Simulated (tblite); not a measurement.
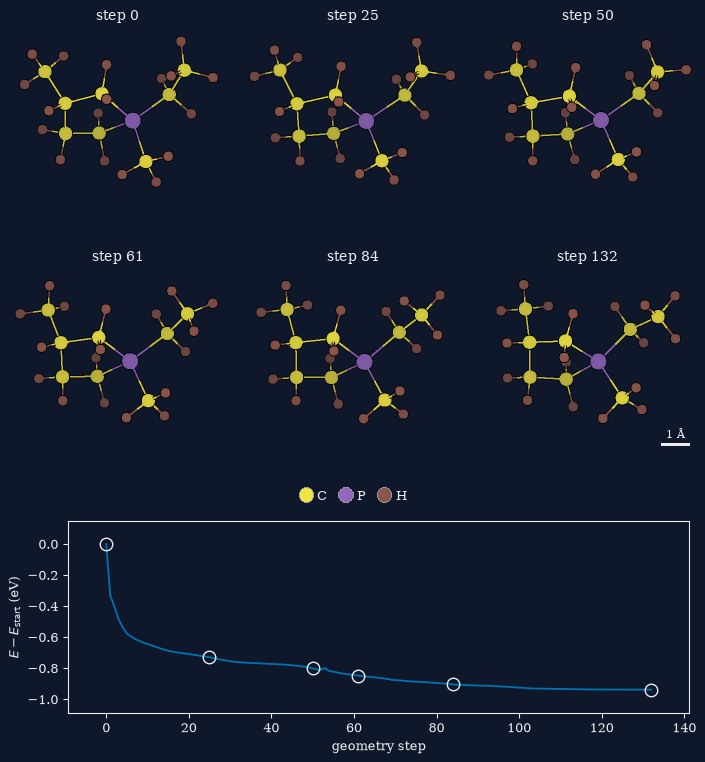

Frames of a relaxation of C8H18P (charge +1), marked on the history of the run. Style: ball-and-stick. Shown face on.

Computed with GFN2-xTB geometry optimisation, gas phase (tblite). 

Question: Describe the path.

Answer: After 132 geometry steps the energy has fallen by 0.938 eV. The atom that moves furthest after the best rigid fit is an H atom (1.67 Å). By element the largest moves are H 1.67 Å, C 0.54 Å, P 0.18 Å. Among the contacts that change: C–C 1.480 → 1.534 Å, C–H 1.125 → 1.090 Å, C–P 1.792 → 1.824 Å, C–P 1.782 → 1.809 Å. Among the angles between lasting bonds that change: C–C–H 104.6° → 110.4°, C–C–C 112.4° → 106.6°, P–C–H 113.1° → 107.7°. Among other motions, torsion angles change about C–C by about 60°, C–P by about 35°, C–C by about 30°. From step 0 to 25: an H atom moves most (0.40 Å), energy −0.729 eV. From step 25 to 50: an H atom moves most (0.47 Å), energy −0.072 eV. From step 50 to 61: H atoms move most (0.40 Å), energy −0.046 eV. From step 61 to 84: H atoms move most (0.49 Å), energy −0.057 eV. From step 84 to 132: an H atom moves most (0.40 Å), energy −0.034 eV.

Time and hardware: the GFN2-xTB geometry optimisation behind this (27 atoms in its input) needed 1.4 s on one thread of Arm Neoverse V1, with a peak memory of 0.18 GiB. The host was shared with other jobs.
